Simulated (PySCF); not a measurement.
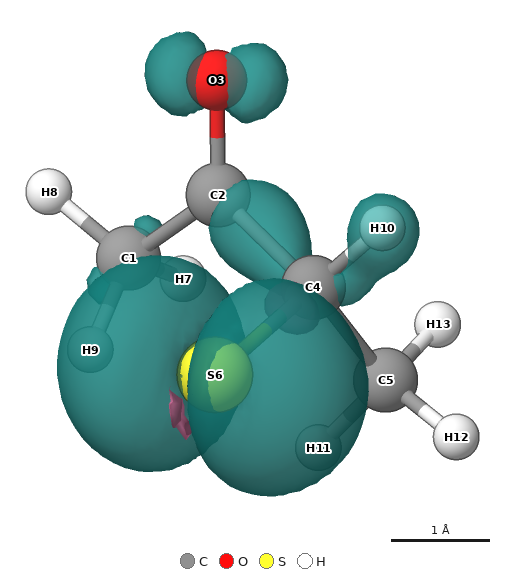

The picture shows: C4H7OS (SMILES CC(=O)[C@H](C)[S]) (doublet). Isosurfaces of the spin density (α minus β) at +0.02 (teal) and −0.02 e/Å³ (pink), seen at an oblique angle.

Geometry: GFN2-xTB.

The calculation used UKS B3LYP, pcH-1 on C H O S, non-relativistic, mean-field spin-orbit, GIAO in PySCF 2.14.0, density-fitted response routines.

```xyz
13

C     1.5139   -0.6059   -0.0826
C     0.6703    0.1744    0.8836
O     0.9664    0.3575    2.0327
C    -0.6184    0.7625    0.3044
C    -1.4397   -0.2231   -0.5150
S    -0.0835    2.1737   -0.6833
H     1.0631   -1.5847   -0.2392
H     2.5097   -0.7419    0.3316
H     1.5711   -0.0918   -1.0390
H    -1.2069    1.1647    1.1345
H    -0.9037   -0.5341   -1.4078
H    -2.3699    0.2483   -0.8238
H    -1.6769   -1.0991    0.0862
```

Describe the spin distribution.

The unpaired spin (1 electron) lies mostly on S6 (about 0.8), in electrons by Hirshfeld's partition.

Run time: the PySCF run behind this (13 atoms in its input) took 75 s (wall time) on one thread of Arm Neoverse V2, with a peak memory of 0.83 GiB. The host was shared with other jobs, which can slow a run.
